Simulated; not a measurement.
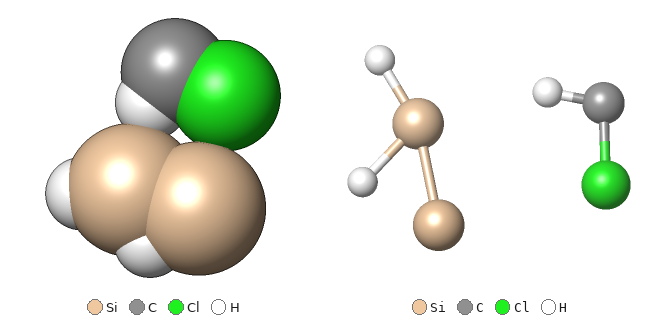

The picture comes from a calculation with the program.

The same structure drawn twice, from different directions.

Identify the structure.

The species is CH3ClSi2. Judged by distances it falls into 2 fragments: Si2H2, CHCl. This geometry has Cs symmetry. All atoms lie on one plane. Coordination, clear cases only: 1 C bent.

Run time: the PBE0-D4/def2-TZVP run behind this (7 atoms in its input) took 56 s on 2 threads of Arm Neoverse V2. The host was shared, so the time is rough. The program was a development build.
